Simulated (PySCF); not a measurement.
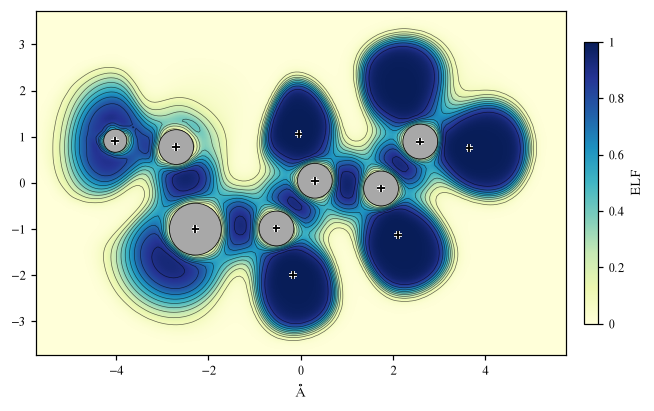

The ELF on a plane through atoms (crosses mark nuclei in the plane; grey discs cover the cores).

Theory: PBE0/pcSseg-1, SCF density, gas phase, non-relativistic in PySCF.

Candidates:
A. C$_{4}$H$_{8}$O$_{2}$Si (SMILES C=C[C@H]1CO[SiH2]O1)
B. C$_{5}$H$_{5}$F$_{3}$S (SMILES C=C/C=C/SC(F)(F)F)
C. C$_{7}$H$_{16}$

Q: Which candidate gave the map?

A: Candidate B: C$_{5}$H$_{5}$F$_{3}$S on the plane of atoms C4, S5 and C6, which holds C, S, F and H. C–F (1.33 Å): the ELF peaks at about 0.85 between the atoms; a polar covalent bond. C–C (1.33 Å): the ELF peaks at about 0.95 between the atoms: a short, multiple covalent bond.

Timing: 3 timed runs behind this (PBE0/pcSseg-1 NMR shielding; inputs of 14 to 23 atoms) took 19 to 39 s of wall time each, on one thread of various AMD EPYC and Intel Xeon processors. The hosts were shared with other jobs.
